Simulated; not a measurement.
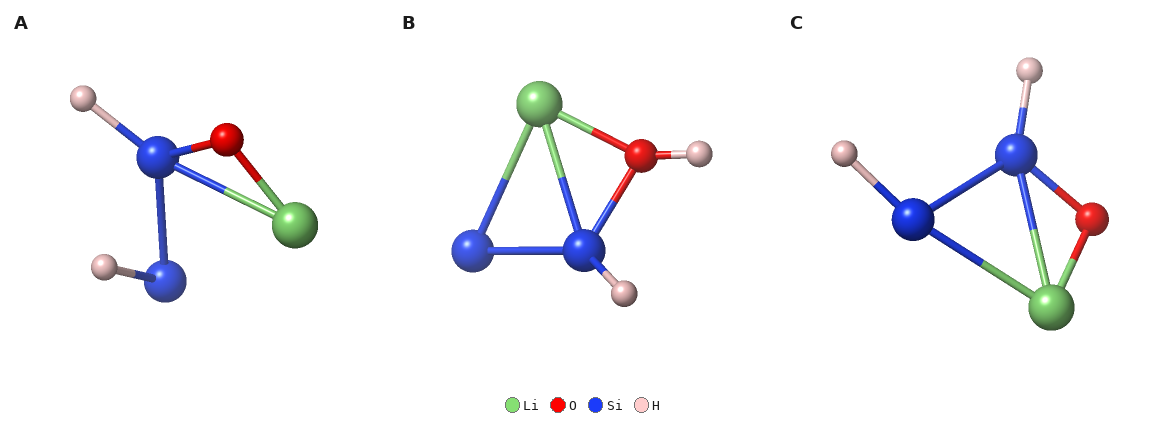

3 stationary structures of one formula. The species is neutral and a spin doublet. Geometries: PBE0-D4/def2-TZVP. Electronic energies: UHF-CCSD(T) (frozen core)/def2-TZVPP, without zero-point energy. No frequency run is at hand to confirm each as a minimum.

Which structure is the most stable?

C is lowest (Cs); A lies 4.4 kcal/mol above it (C1), B lies 16.9 kcal/mol above it (C1).

The determinant isn't a pure spin state (⟨S²⟩ up to 1.09).

Time and hardware: 3 timed runs behind this (CCSD(T)/def2-TZVPP; inputs of 6 atoms) needed 81 to 98 s of wall time each, on 2 threads of Arm Neoverse V2. The hosts were shared, and the program was a development build.
